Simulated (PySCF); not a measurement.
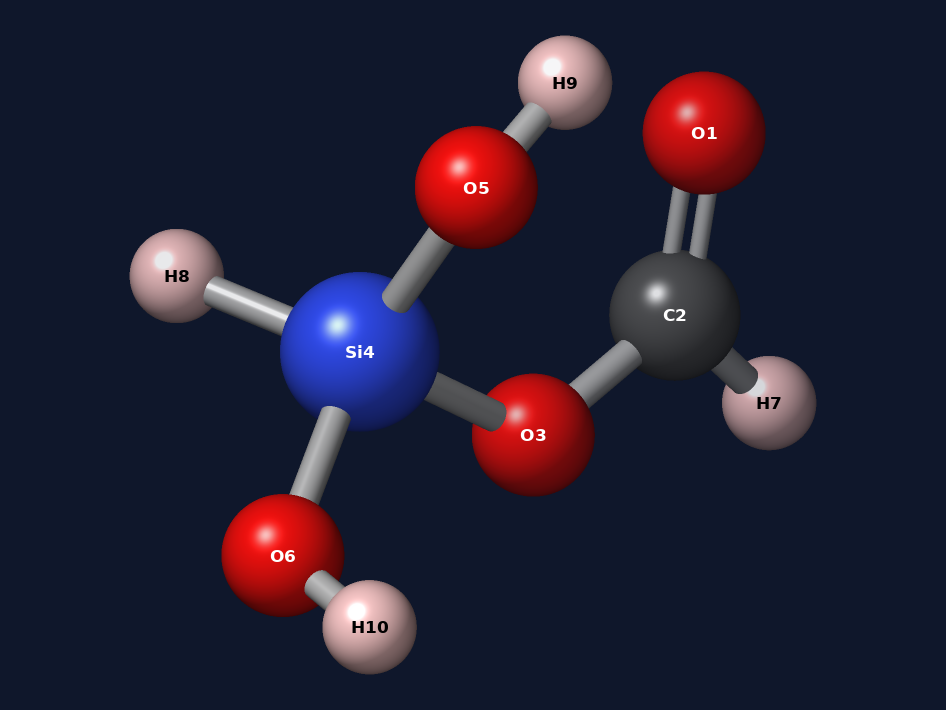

The geometry was computed by an optimisation with GFN2-xTB. No frequency run is at hand to confirm it as a minimum. Method: B3LYP/pcJ-1 indirect spin-spin coupling, non-relativistic, gas phase (PySCF 2.14.0). Isotopes: 13C, 1H, 17O, 29Si.

Give the spin–spin coupling constants of these pairs, with the number of bonds between them: O3/Si4, Si4/H8, Si4/O6, C2/Si4, Si4/H10, Si4/H9, O1/Si4.

| pair | bonds apart | J (Hz) |
| --- | --- | --- |
| O3, Si4 | 1 | −26.3 |
| Si4, H8 | 1 | −337.6 |
| Si4, O6 | 1 | −20.5 |
| C2, Si4 | 2 | 2.4 |
| Si4, H10 | 2 | 2.2 |
| Si4, H9 | 2 | −3.0 |
| O1, Si4 | 3 | 1.3 |

The geometry is semi-empirical. Around Si such bond lengths and angles can be off by a tenth of an ångström or more and by several degrees, and values that hang on the shape move with them.

Run time: the B3LYP/pcJ-1 indirect spin-spin coupling run behind this (10 atoms in its input) needed 23 s of wall time on one thread (processor not recorded).
